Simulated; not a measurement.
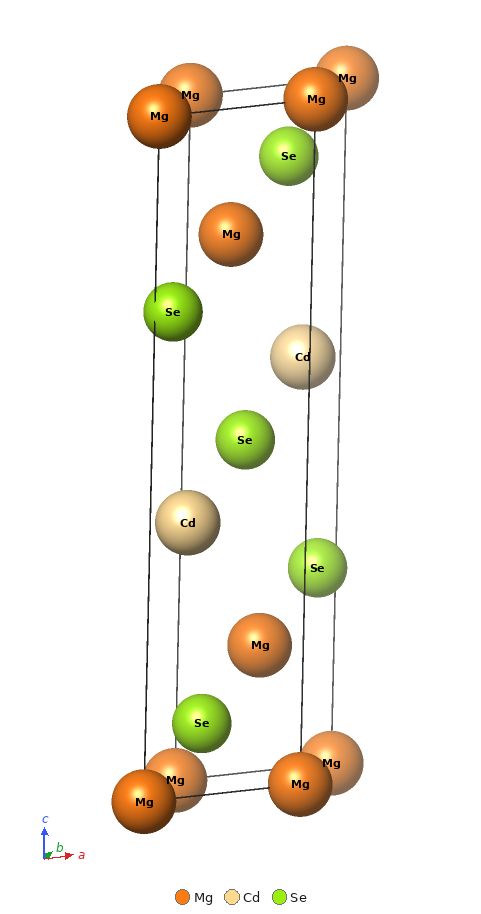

Drawn in the spheres-only manner and seen slightly off an axis. Lines trace the edges of the cell (the run's own, in a reduced setting).

```yaml
crystal:
  lattice:
    - [-1.98033, 3.43003, 0.00000]
    - [-3.96066, 0.00000, 0.00000]
    - [-1.98033, 1.14334, 16.20549]
  atoms:
    - { symbol: Mg, position: [0.00000, 0.00000, 0.00000] }
    - { symbol: Mg, position: [0.39817, 0.39817, 0.80548] }
    - { symbol: Mg, position: [0.60183, 0.60183, 0.19452] }
    - { symbol: Cd, position: [0.79861, 0.79861, 0.60417] }
    - { symbol: Cd, position: [0.20139, 0.20139, 0.39583] }
    - { symbol: Se, position: [0.69905, 0.69905, 0.90284] }
    - { symbol: Se, position: [0.09689, 0.09689, 0.70934] }
    - { symbol: Se, position: [0.50000, 0.50000, 0.50000] }
    - { symbol: Se, position: [0.90311, 0.90311, 0.29066] }
    - { symbol: Se, position: [0.30095, 0.30095, 0.09716] }
```

Results below were computed with DFT r2SCAN, scalar-relativistic, plane waves, PAW; the settings were 500 eV cutoff, k-points about 0.15 Å⁻¹ apart, Gaussian smearing of 0.02 eV, no spin polarisation.

What are the atomic charges by Bader's partition?

Answer. Mg +1.69 e; Cd +0.93 e; Se -1.69 to -0.92 e.

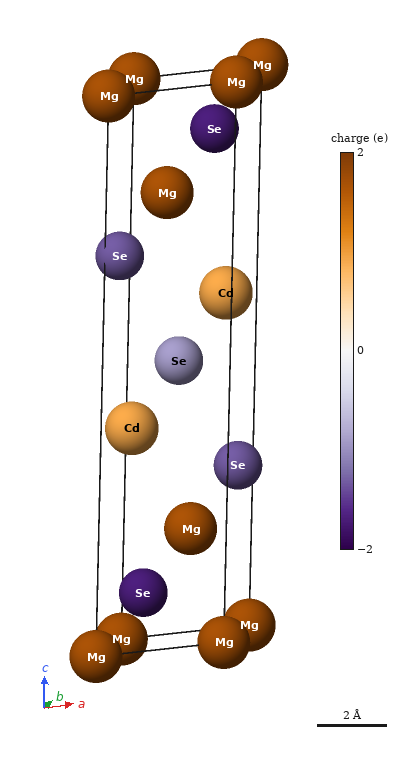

The atoms coloured by those charges.

The model was built from a structure type filled with these elements by a generator (whether the compound takes this form wasn't checked). Earlier steps of the study, as a rule a relaxation of our own, may have changed the cell and positions, so they can lie some per cent off the listed ones. It was run through an electronic-structure code as a DFT input.

Time and hardware: the r2SCAN single point behind this (10 atoms in its input) took 10 min on 4 threads of Arm Neoverse V1, with a peak memory of 5.4 GiB. The command was `dft run input.yaml --threads 4 --pin off --max-ram 8192MiB --backend cpu --events-out ev --progress --plain --runs-dir out`. The host was shared with other jobs. The program was a development build.
